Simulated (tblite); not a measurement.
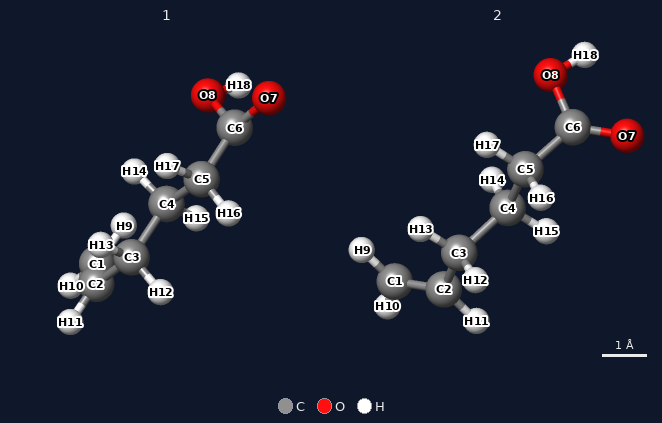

Two geometries of C₆H₁₀O₂ (charge −1, multiplicity 2), drawn at one scale. One is the start of a relaxation, the other its converged end. The picture is a ball-and-stick view, seen from a free direction.

Level of theory: GFN2-xTB geometry optimisation, gas phase in tblite 0.8.0. 

### Which geometry has the lower energy?

Structure 2 is the relaxed one. The largest move after the best rigid fit is that of H9, 2.32 Å. Largest moves by element: H 2.32 Å, O 1.27 Å, C 0.89 Å. Among the contacts that change: C6–O7 1.372 → 1.259 Å, C6–O8 1.366 → 1.422 Å, C1–C2 1.332 → 1.366 Å, O8–H18 0.991 → 0.964 Å. Bond angles that change, for instance: C5–C6–O7 116.0° → 127.9°, C6–C5–H16 115.7° → 109.2°, C4–C5–C6 105.9° → 111.8°. Groups turn about C2–C3 by about 105°. The energy falls by 1.146 eV in 199 geometry steps. Cost: 1.1 s on 1 thread of Arm Neoverse V2, with other jobs on the host.
